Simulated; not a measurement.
**A vacancy of N at several sites of random wurtzite alloy of AlN and GaN (72 atoms)**

Aim: make a vacancy of N at several sites of random wurtzite alloy of AlN and GaN (72 atoms), relax each, and compare their energies.

Main program and level: unnamed code; Kohn-Sham DFT, r2SCAN, PAW (set soft_2), plane waves.

## (1) The structure

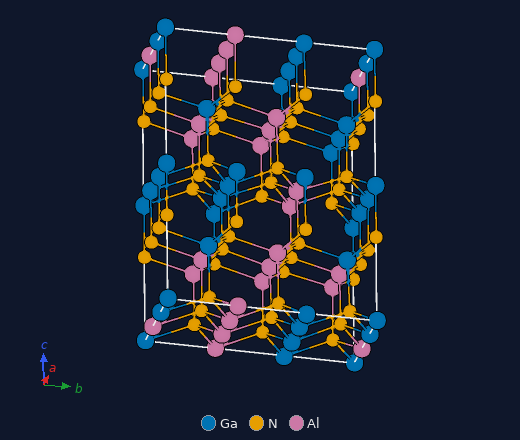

Start, viewed slightly off an axis; gallium blue, nitrogen orange, aluminium pink. Bonds to atoms that aren't drawn are left out. Some periodic images of atoms are drawn too.

The cell holds 72 atoms: 18 Ga, 36 N and 18 Al. Its edges and angles: a = 9.451 Å, b = 9.452 Å, c = 10.167 Å, α = 90.0°, β = 90.0°, γ = 120.0°. It derives from AlN (wurtzite) and GaN, repeated 3×3×2. Wurtzite AlN, 3 x 3 x 2 conventional cells, 18 of 36 Al sites given to Ga at random (x = 0.500), lattice by Vegard's rule (a = 3.151 Å, c = 5.083 Å); not relaxed, displaced by a Gaussian of 0.02 Å.

Structure file:

```cif
data_structure
_symmetry_space_group_name_H-M 'P 1'
_symmetry_Int_Tables_number 1
_cell_length_a 9.4515
_cell_length_b 9.4515
_cell_length_c 10.1670
_cell_angle_alpha 90.000
_cell_angle_beta 90.000
_cell_angle_gamma 120.000
_cell_volume 786.55
loop_
_atom_site_label
_atom_site_type_symbol
_atom_site_fract_x
_atom_site_fract_y
_atom_site_fract_z
_atom_site_occupancy
Ga1 Ga 0.00176 0.00211 0.00106 1
N2 N 0.11097 0.22510 0.06062 1
Al3 Al 0.11106 0.22216 0.24812 1
N4 N 0.99676 0.00158 0.30909 1
Ga5 Ga 0.00144 0.00161 0.49912 1
N6 N 0.10949 0.22445 0.56065 1
Al7 Al 0.11061 0.22396 0.74724 1
N8 N 0.00299 0.00472 0.80929 1
Al9 Al 0.99935 0.33638 0.00045 1
N10 N 0.10478 0.55228 0.06044 1
Al11 Al 0.10872 0.55463 0.24850 1
N12 N 0.99881 0.33457 0.31098 1
Ga13 Ga 0.00175 0.33776 0.49645 1
N14 N 0.11027 0.55477 0.56137 1
Al15 Al 0.10680 0.55212 0.74992 1
N16 N 0.99953 0.33497 0.80953 1
Ga17 Ga 0.99627 0.66497 0.99734 1
N18 N 0.11083 0.88759 0.05853 1
Al19 Al 0.10930 0.88932 0.25380 1
N20 N 0.99679 0.66459 0.30958 1
Ga21 Ga 0.99399 0.66391 0.50258 1
N22 N 0.11147 0.88868 0.56243 1
Ga23 Ga 0.11451 0.89011 0.74908 1
N24 N 0.00173 0.67033 0.80737 1
Al25 Al 0.33721 0.00105 0.00055 1
N26 N 0.44714 0.22273 0.05965 1
Al27 Al 0.44668 0.22706 0.24818 1
N28 N 0.33067 0.99882 0.31206 1
Ga29 Ga 0.33366 0.99806 0.50205 1
N30 N 0.44485 0.21935 0.55835 1
Al31 Al 0.44530 0.22201 0.74904 1
N32 N 0.33176 0.00002 0.81229 1
Al33 Al 0.33673 0.33259 0.99940 1
N34 N 0.44571 0.55826 0.06161 1
Al35 Al 0.44396 0.55232 0.24908 1
N36 N 0.33442 0.33683 0.31319 1
Ga37 Ga 0.33647 0.33560 0.50216 1
N38 N 0.44980 0.56218 0.55989 1
Al39 Al 0.45067 0.55957 0.75188 1
N40 N 0.33564 0.33571 0.80721 1
Ga41 Ga 0.32955 0.66641 0.99886 1
N42 N 0.44430 0.88882 0.06515 1
Al43 Al 0.44165 0.88615 0.25007 1
N44 N 0.33176 0.66652 0.30973 1
Al45 Al 0.33231 0.66556 0.50026 1
N46 N 0.44089 0.88823 0.56177 1
Ga47 Ga 0.44651 0.89163 0.74881 1
N48 N 0.33696 0.66970 0.80947 1
Ga49 Ga 0.67041 0.00343 0.00180 1
N50 N 0.78069 0.22516 0.05707 1
Ga51 Ga 0.77936 0.22243 0.24834 1
N52 N 0.66831 0.99814 0.31209 1
Ga53 Ga 0.66786 0.00380 0.50263 1
N54 N 0.77527 0.22583 0.56283 1
Ga55 Ga 0.78244 0.22056 0.75351 1
N56 N 0.66852 0.00351 0.81044 1
Al57 Al 0.66573 0.33303 0.99825 1
N58 N 0.77682 0.55571 0.06257 1
Al59 Al 0.77486 0.55348 0.24914 1
N60 N 0.66770 0.33260 0.30897 1
Ga61 Ga 0.66504 0.33264 0.49682 1
N62 N 0.77951 0.55819 0.56107 1
Al63 Al 0.77555 0.55488 0.74887 1
N64 N 0.66476 0.33155 0.81170 1
Ga65 Ga 0.66553 0.66649 0.00159 1
N66 N 0.78172 0.89614 0.06001 1
Ga67 Ga 0.77632 0.88645 0.24942 1
N68 N 0.66815 0.66564 0.31002 1
Al69 Al 0.66676 0.66091 0.50286 1
N70 N 0.78007 0.88809 0.55650 1
Ga71 Ga 0.77718 0.88965 0.74874 1
N72 N 0.66421 0.66569 0.81029 1
```

What the set-up can't give: Only the Γ point is sampled, in a cell whose shortest periodic width is 8 Å.

## (2) Single point at the start

A single point comes first, to see the forces before anything moves.

input.yaml

```yaml
crystal:
  lattice:
    - [9.4515, 0.0, 0.0]
    - [-4.72575, 8.18524, 0.0]
    - [0.0, 0.0, 10.167]
  atoms:
    - { symbol: Ga, position: [0.00176, 0.00211, 0.00106] }
    - { symbol: "N", position: [0.11097, 0.2251, 0.06062] }
    - { symbol: Al, position: [0.11106, 0.22216, 0.24812] }
    - { symbol: "N", position: [0.99676, 0.00158, 0.30909] }
    - { symbol: Ga, position: [0.00144, 0.00161, 0.49912] }
    - { symbol: "N", position: [0.10949, 0.22445, 0.56065] }
    - { symbol: Al, position: [0.11061, 0.22396, 0.74724] }
    - { symbol: "N", position: [0.00299, 0.00472, 0.80929] }
    - { symbol: Al, position: [0.99935, 0.33638, 0.00045] }
    - { symbol: "N", position: [0.10478, 0.55228, 0.06044] }
    - { symbol: Al, position: [0.10872, 0.55463, 0.2485] }
    - { symbol: "N", position: [0.99881, 0.33457, 0.31098] }
    - { symbol: Ga, position: [0.00175, 0.33776, 0.49645] }
    - { symbol: "N", position: [0.11027, 0.55477, 0.56137] }
    - { symbol: Al, position: [0.1068, 0.55212, 0.74992] }
    - { symbol: "N", position: [0.99953, 0.33497, 0.80953] }
    - { symbol: Ga, position: [0.99627, 0.66497, 0.99734] }
    - { symbol: "N", position: [0.11083, 0.88759, 0.05853] }
    - { symbol: Al, position: [0.1093, 0.88932, 0.2538] }
    - { symbol: "N", position: [0.99679, 0.66459, 0.30958] }
    - { symbol: Ga, position: [0.99399, 0.66391, 0.50258] }
    - { symbol: "N", position: [0.11147, 0.88868, 0.56243] }
    - { symbol: Ga, position: [0.11451, 0.89011, 0.74908] }
    - { symbol: "N", position: [0.00173, 0.67033, 0.80737] }
    - { symbol: Al, position: [0.33721, 0.00105, 0.00055] }
    - { symbol: "N", position: [0.44714, 0.22273, 0.05965] }
    - { symbol: Al, position: [0.44668, 0.22706, 0.24818] }
    - { symbol: "N", position: [0.33067, 0.99882, 0.31206] }
    - { symbol: Ga, position: [0.33366, 0.99806, 0.50205] }
    - { symbol: "N", position: [0.44485, 0.21935, 0.55835] }
    - { symbol: Al, position: [0.4453, 0.22201, 0.74904] }
    - { symbol: "N", position: [0.33176, 2.0e-05, 0.81229] }
    - { symbol: Al, position: [0.33673, 0.33259, 0.9994] }
    - { symbol: "N", position: [0.44571, 0.55826, 0.06161] }
    - { symbol: Al, position: [0.44396, 0.55232, 0.24908] }
    - { symbol: "N", position: [0.33442, 0.33683, 0.31319] }
    - { symbol: Ga, position: [0.33647, 0.3356, 0.50216] }
    - { symbol: "N", position: [0.4498, 0.56218, 0.55989] }
    - { symbol: Al, position: [0.45067, 0.55957, 0.75188] }
    - { symbol: "N", position: [0.33564, 0.33571, 0.80721] }
    - { symbol: Ga, position: [0.32955, 0.66641, 0.99886] }
    - { symbol: "N", position: [0.4443, 0.88882, 0.06515] }
    - { symbol: Al, position: [0.44165, 0.88615, 0.25007] }
    - { symbol: "N", position: [0.33176, 0.66652, 0.30973] }
    - { symbol: Al, position: [0.33231, 0.66556, 0.50026] }
    - { symbol: "N", position: [0.44089, 0.88823, 0.56177] }
    - { symbol: Ga, position: [0.44651, 0.89163, 0.74881] }
    - { symbol: "N", position: [0.33696, 0.6697, 0.80947] }
    - { symbol: Ga, position: [0.67041, 0.00343, 0.0018] }
    - { symbol: "N", position: [0.78069, 0.22516, 0.05707] }
    - { symbol: Ga, position: [0.77936, 0.22243, 0.24834] }
    - { symbol: "N", position: [0.66831, 0.99814, 0.31209] }
    - { symbol: Ga, position: [0.66786, 0.0038, 0.50263] }
    - { symbol: "N", position: [0.77527, 0.22583, 0.56283] }
    - { symbol: Ga, position: [0.78244, 0.22056, 0.75351] }
    - { symbol: "N", position: [0.66852, 0.00351, 0.81044] }
    - { symbol: Al, position: [0.66573, 0.33303, 0.99825] }
    - { symbol: "N", position: [0.77682, 0.55571, 0.06257] }
    - { symbol: Al, position: [0.77486, 0.55348, 0.24914] }
    - { symbol: "N", position: [0.6677, 0.3326, 0.30897] }
    - { symbol: Ga, position: [0.66504, 0.33264, 0.49682] }
    - { symbol: "N", position: [0.77951, 0.55819, 0.56107] }
    - { symbol: Al, position: [0.77555, 0.55488, 0.74887] }
    - { symbol: "N", position: [0.66476, 0.33155, 0.8117] }
    - { symbol: Ga, position: [0.66553, 0.66649, 0.00159] }
    - { symbol: "N", position: [0.78172, 0.89614, 0.06001] }
    - { symbol: Ga, position: [0.77632, 0.88645, 0.24942] }
    - { symbol: "N", position: [0.66815, 0.66564, 0.31002] }
    - { symbol: Al, position: [0.66676, 0.66091, 0.50286] }
    - { symbol: "N", position: [0.78007, 0.88809, 0.5565] }
    - { symbol: Ga, position: [0.77718, 0.88965, 0.74874] }
    - { symbol: "N", position: [0.66421, 0.66569, 0.81029] }
kpoints:
  mp_grid: { grid: [1, 1, 1] }
hamiltonian:
  xc: r2scan
scf:
  occupations: { method: fermi_dirac, width: 0.05 }
output:
  forces: true
```

On the command line:

```bash
> dft run input.yaml --threads 4 --pin off --max-ram 8192MiB --backend cpu --events-out ev --progress --plain --runs-dir out
```

Numbers of over 12 decimals in the logs are rounded to 6 here.

Log:

```text
Engine: dft, aarch64-unknown-linux-gnu
Pseudopotentials: kind: paw
Pseudopotential: Ga, paw, valence charge 13, recommended cutoff 500 eV (meta_gga), Ga.paw
Pseudopotential: N, paw, valence charge 5, recommended cutoff 500 eV (meta_gga), N.paw
Pseudopotential: Al, paw, valence charge 3, recommended cutoff 500 eV (meta_gga), Al.paw
Functional definition: r2SCAN
  parameter k0 = 0.174
  parameter k1 = 0.065
  parameter a1 = 4.9479
  exchange = r2scan_x(k0 = k0, k1 = k1, a1 = a1)
  correlation = r2scan_c
Crystal: 72 atoms, lattice volume = 786.548 Å³
Basis set: ecut = 500 eV, 19957 PW (Γ), exchange–correlation on 288×288×300 points (64 copies of the dense FFT grid, shifted against one another)
Bands: 306, of which v1, the nominal top of the filled ones, is band 234 counted from 1 (233 counted from 0)
Symmetry: 1 space group operations
Space group: P1 (ITA 1), of the structure as read, at distance tolerance 9.2e-5 Å
k-points: 1
Non-local potential: Ga, projectors of the file, l = 0: 2, l = 1: 2, l = 2: 3, l = 3: 1
Non-local potential: N, projectors of the file, l = 0: 2, l = 1: 2, l = 2: 1
Non-local potential: Al, projectors of the file, l = 0: 2, l = 1: 2, l = 2: 1
PAW form: soft (Blöchl's): semilocal exchange-correlation on the pseudo side does not see the compensation charge
PAW frozen core: Ga, regenerated for the run's functional (the file was generated under x = pbe(κ = 0.804, μ = 0.219515), c = pbe(β = 0.066725))
PAW frozen core: N, regenerated for the run's functional (the file was generated under x = pbe(κ = 0.804, μ = 0.219515), c = pbe(β = 0.066725))
PAW frozen core: Al, regenerated for the run's functional (the file was generated under x = pbe(κ = 0.804, μ = 0.219515), c = pbe(β = 0.066725))
PAW one-centre angular grid: Ga, 590 points (default); XC on 160 Gauss nodes
PAW one-centre angular grid: N, 302 points (default); XC on 160 Gauss nodes
PAW one-centre angular grid: Al, 302 points (default); XC on 160 Gauss nodes
Initial density: superposition of atomic densities (neutral atoms: chi_scale 0, normalization atom), corrected by the library's trained network
Initial wavefunctions: pseudopotential atomic-orbital guess
Functional: x = r2scan, c = r2scan; τ floored in thin density (d = 2e-4 eV/Å³)
SCF iter   1: F=—  HF=-91879.902262 eV  |F-HF|=—  |Δ(HF+E_count)|=         —  Δρ=1.24e-2  dr2=9.10e-1  dr2_τ=4.97e0  ethr=1.77e-3  ⟨swp⟩=6.0  Hψ=1329  notcnv=0  defer=10
preconditioner: auto → Resta (q_TF=auto, 2.502 Å⁻¹)  ε∞=3.9  [insulator: Δε(μ)=3.379 eV  Ē_g=16.681 eV  σ=0.050 eV  W_gap=1.00  n_scr=212 (ndim 8)  ℏωp=28.6 eV  f_vac=0.000  D(μ)=0.00/eV (n_scr^D=0)  ε∞_Penn≈3.9]
SCF iter   2: F=—  HF=-91881.762044 eV  |F-HF|=—  |Δ(HF+E_count)|=    1.86e0  Δρ=6.41e-3  dr2=2.42e-1  dr2_τ=6.43e-3  ethr=1.94e-4  ⟨swp⟩=3.0  Hψ=595  notcnv=0  defer=66
SCF iter   3: F=—  HF=-91881.748316 eV  |F-HF|=—  |Δ(HF+E_count)|=   1.37e-2  Δρ=3.16e-3  dr2=3.74e-2  dr2_τ=2.37e-3  ethr=5.18e-5  ⟨swp⟩=2.0  Hψ=441  notcnv=0  defer=31
automatic band count: iteration 3 solves 271 bands in place of 306: the levels show a gap, and the empty bands left out lie too high to hold charge; the band table lists the bands solved (type scf.n_extra_bands for more)
SCF iter   4: F=—  HF=-91881.739605 eV  |F-HF|=—  |Δ(HF+E_count)|=   8.71e-3  Δρ=6.25e-4  dr2=2.10e-3  dr2_τ=5.74e-4  ethr=7.99e-6  ⟨swp⟩=2.0  Hψ=474  notcnv=0  defer=31
SCF iter   5: F=—  HF=-91881.739855 eV  |F-HF|=—  |Δ(HF+E_count)|=   2.50e-4  Δρ=1.88e-4  dr2=1.99e-4  dr2_τ=1.43e-5  ethr=4.49e-7  ⟨swp⟩=3.0  Hψ=564  notcnv=0  defer=31
SCF iter   6: F=—  HF=-91881.739986 eV  |F-HF|=—  |Δ(HF+E_count)|=   1.31e-4  Δρ=6.69e-5  dr2=3.04e-5  dr2_τ=5.32e-6  ethr=4.25e-8  ⟨swp⟩=2.0  Hψ=474  notcnv=0  defer=31
SCF iter   7: F=—  HF=-91881.739573 eV  |F-HF|=—  |Δ(HF+E_count)|=   4.13e-4  Δρ=1.77e-5  dr2=1.92e-6  dr2_τ=2.10e-7  ethr=6.49e-9  ⟨swp⟩=2.0  Hψ=502  notcnv=0  defer=31
SCF iter   8: F=—  HF=-91881.739574 eV  |F-HF|=—  |Δ(HF+E_count)|=   3.91e-7  Δρ=4.79e-6  dr2=1.74e-7  dr2_τ=1.07e-8  ethr=4.11e-10  ⟨swp⟩=2.0  Hψ=474  notcnv=0  defer=31
SCF iter   9: F=-91881.739574 eV  HF=-91881.739574 eV  |F-HF|=6.53e-8  |Δ(HF+E_count)|=   8.13e-8  Δρ=2.62e-6  dr2=4.88e-8  dr2_τ=4.94e-9  ethr=2.14e-11  ⟨swp⟩=4.0  Hψ=886  notcnv=0
SCF 1 converged in 9 iterations: F = -91881.739574 eV  dr2 = 4.88e-8
  greatest PAW one-centre occupation: 0.995 electrons in one spin orbital (limit 2), on the Ga atom at site 22 (counted from 0), in its partial waves of l = 2
SCF converged after 9 iterations
Free energy (F): -91881.739574 eV
Harris-Foulkes:  -91881.739574 eV  (|F-HF|=6.53e-8)
Internal energy: -91881.739574 eV  (E = F + TS)
E sigma→0 (E₀):  -91881.739574 eV
Fermi energy:    10.077599 eV
--- Per-component energies (eV) ---
  E_band       = -186.493923
  E_kinetic    = 7350.904359
  E_local      = -48953.512429  (includes V_loc(G=0)·N_el)
  E_nonlocal   = 9551.936192
  E_hartree    = 22455.530732
  E_xc         = -3971.448794
  E_vxc        = -4730.806864  (∫ρ·V_xc dr)
  E_paw        = -49319.932924  (= ΣΔE_a)
  E_vpaw       = -8572.306815  (= ΣTr[D̂ρ^β])
  E_aug_tail   = -0.000092  (compensation charges beyond the density's cutoff)
  E_vtau       = 256.232691  (kinetic-family band-sum trace: ∫τ·v_τ [+ j·A + Jᵃ·Aᵃ] dr)
  E_ewald      = -28981.315091
  E_core_change = -13.901527  (= ΣΔE_core)
  E_smearing   = -0.000000  (= −TS)
  E_closure    = -0.000000  (closes the sum)
  Σ components = -91881.739574   (vs F -91881.739574, Δ=0.00e0)
--- Forces (eV/Å), atoms counted from 1 ---
  atom   1  Ga     0.29330784    -0.01406008    -0.49430260
  atom   2  N      0.46296138     1.08168368     0.15901941
  atom   3  Al    -0.19711316     0.14511954     0.49311018
  atom   4  N      1.46923254     0.51719632    -0.52462233
  atom   5  Ga    -0.00142499     0.02423199    -0.00531190
  atom   6  N      0.44958587     0.09053206     0.61990643
  atom   7  Al     0.27242846     0.06837639     0.47199766
  atom   8  N     -0.21667709     0.42597622    -0.24645527
  atom   9  Al     0.48285784    -0.43682583    -0.24398979
  atom  10  N      0.45099730    -0.33378918     0.43069217
  atom  11  Al    -0.02935704     0.36301806     0.43716678
  atom  12  N      1.10670747     0.34549053    -1.26679158
  atom  13  Ga    -0.38131334    -0.62558529     0.61457485
  atom  14  N      0.68608656     0.77029480     0.56018429
[...]
atom  71  Ga     0.51980000     0.11824948    -0.11314140
  atom  72  N      0.75124174    -0.35644279    -0.40972390
  max |Σ_I F_I| component: 1.75e-3 eV/Å
```

Run time: 24 s. Hardware: 4 threads of Arm Neoverse V1, shared host; peak memory 2.3 GiB; 94 s of CPU time.

The r.m.s. force at the start is 0.58 eV/Å.

## (3) Relaxation

With the cell held, the atoms are moved downhill towards a nearby minimum.

input.yaml

```yaml
crystal:
  lattice:
    - [9.4515, 0.0, 0.0]
    - [-4.72575, 8.18524, 0.0]
    - [0.0, 0.0, 10.167]
  atoms:
    [... the 72 atom lines of step 2 ...]
kpoints:
  mp_grid: { grid: [1, 1, 1] }
hamiltonian:
  xc: r2scan
scf:
  occupations: { method: fermi_dirac, width: 0.05 }
output:
  forces: true
relax:
  f_tol: 0.05
  max_steps: 120
```

Log:

```text
[...]
Crystal: 72 atoms, lattice volume = 786.548 Å³
Basis set: ecut = 500 eV, 19957 PW (Γ), exchange–correlation on 288×288×300 points (64 copies of the dense FFT grid, shifted against one another)
Bands: 306, of which v1, the nominal top of the filled ones, is band 234 counted from 1 (233 counted from 0)
Symmetry: 1 space group operations
[...]
k-points: 1
[...]
SCF iter   1: F=—  HF=-91879.902262 eV  |F-HF|=—  |Δ(HF+E_count)|=         —  Δρ=1.24e-2  dr2=9.10e-1  dr2_τ=4.97e0  ethr=1.77e-3  ⟨swp⟩=6.0  Hψ=1329  notcnv=0  defer=10
[...]
SCF iter   7: F=-91881.739573 eV  HF=-91881.739573 eV  |F-HF|=1.88e-7  |Δ(HF+E_count)|=   4.68e-6  Δρ=1.76e-5  dr2=1.94e-6  dr2_τ=2.11e-7  ethr=6.00e-9  ⟨swp⟩=3.0  Hψ=743  notcnv=0
SCF 1 converged in 7 iterations: F = -91881.739573 eV  dr2 = 1.94e-6
[...]
relax step   1: F+E_penalty+E_count = -91881.73957329 eV  Δ(F+E_penalty+E_count) = +0.000e0 eV  max|allowed force component| = 1.729e0 eV/Å  Δτ_max = 0.0000 Å  (7 SCF iters, dr2 threshold 6.25e-5 eV, accepted)
[...]
relax step   2: F+E_penalty+E_count = -91882.95597366 eV  Δ(F+E_penalty+E_count) = -1.216e0 eV  max|allowed force component| = 7.627e-1 eV/Å  Δτ_max = 0.0660 Å  (6 SCF iters, dr2 threshold 1.00e-4 eV, accepted)
[...]
relax step   3: F+E_penalty+E_count = -91883.28470005 eV  Δ(F+E_penalty+E_count) = -3.287e-1 eV  max|allowed force component| = 4.531e-2 eV/Å  Δτ_max = 0.0389 Å  (6 SCF iters, dr2 threshold 3.64e-5 eV, accepted)
[...]
relax step   4: F+E_penalty+E_count = -91883.28470479 eV  Δ(F+E_penalty+E_count) = -4.733e-6 eV  max|allowed force component| = 4.529e-2 eV/Å  Δτ_max = 0.0000 Å  (4 SCF iters, accepted)
[...]
SCF iter   2: F=-91883.284705 eV  HF=-91883.284705 eV  |F-HF|=1.24e-9  |Δ(HF+E_count)|=   4.32e-9  Δρ=5.85e-7  dr2=3.16e-9  dr2_τ=6.54e-10  ethr=5.92e-12  ⟨swp⟩=3.0  Hψ=777  notcnv=0
SCF 5 converged in 2 iterations: F = -91883.284705 eV  dr2 = 3.16e-9
SCF converged after 2 iterations
Free energy (F): -91883.284705 eV
[...]
Internal energy: -91883.284705 eV  (E = F + TS)
E sigma→0 (E₀):  -91883.284705 eV
Fermi energy:    10.010944 eV
[...]
Σ components = -91883.284705   (vs F -91883.284705, Δ=0.00e0)
--- Forces (eV/Å), atoms counted from 1 ---
  atom   1  Ga     0.02003550     0.02196593     0.01363085
  atom   2  N     -0.01710744    -0.02335498    -0.00955159
  atom   3  Al     0.01413251     0.01581702    -0.00527015
  atom   4  N     -0.00112528    -0.00669830     0.00452880
[...]
atom  72  N      0.00837728     0.02458299     0.01723323
  max |Σ_I F_I| component: 1.62e-3 eV/Å
--- Relaxed structure (4 steps of the walk, 4 accepted, 0 SCFs on fresh bases) ---
  F+E_penalty+E_count = -91883.28470479 eV   max|allowed force component| = 4.529e-2 eV/Å
  atoms:
    - { symbol: Ga, position: [0.00230978, 0.00238796, 0.000152637] }
    - { symbol: N, position: [0.114484, 0.228600, 0.061038] }
    - { symbol: Al, position: [0.113294, 0.224334, 0.248149] }
    - { symbol: N, position: [1.006158, 0.00421474, 0.305513] }
[...]
- { symbol: N, position: [0.663506, 0.661704, 0.806850] }
```

The job ended after 79 s (4 threads; peak memory 2.3 GiB; 5.1 min of CPU time).

The relaxation converged after 4 steps, 1.55 eV below its start, with a largest force component of 0.045 eV/Å.

(Part 1 of 3 ends here.)

[Logs are printed without paths, hosts, clocks, repeated set-up lines and the standing remarks that a program may print on its own settings, such as how far it seeks lower states.]

[Hosts, paths, dates, database ids (printed as entryN), source tags and the programs' standing remarks are cut or masked in the printed files.]
